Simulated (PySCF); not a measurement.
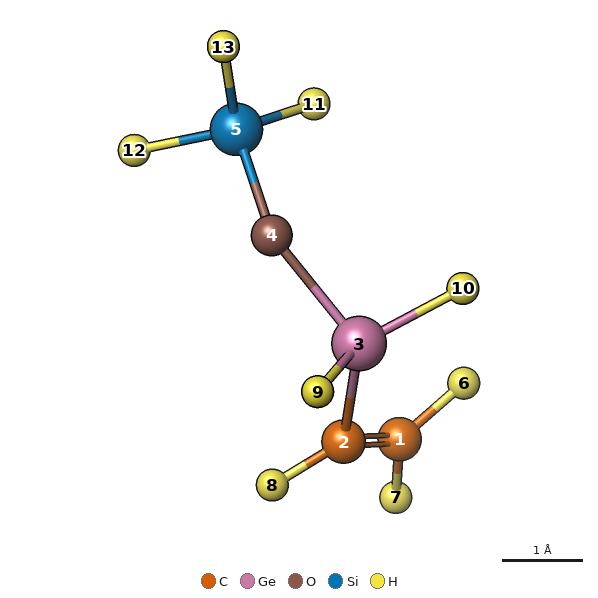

Atoms carry their numbers in the input. Geometry: a frame of a GFN2-xTB molecular-dynamics simulation, not a minimum.

What is the geometry at C1?

Answer. C1 has 3 neighbours (C2 at 1.31, H6 at 1.09, H7 at 1.13 Å); the arrangement is trigonal planar.

What is the geometry at O4?

Answer. O4 has 2 neighbours (Ge3 at 1.75, Si5 at 1.59 Å); the arrangement is bent.

What is the geometry at Si5?

Answer. Si5 has 4 neighbours (O4 at 1.59, H11 at 1.46, H12 at 1.42, H13 at 1.46 Å); the arrangement is tetrahedral.

What is the geometry at C2?

Answer. C2 has 3 neighbours (C1 at 1.31, Ge3 at 1.93, H8 at 1.05 Å); the arrangement is trigonal planar.

What is the dihedral angle C1–C2–Ge3–O4?

Answer. 97° in size, that is about perpendicular.

Timing: the PBE0/pcSseg-1 NMR shielding run behind this (13 atoms in its input) needed 57 s of wall time on one thread (processor not recorded).
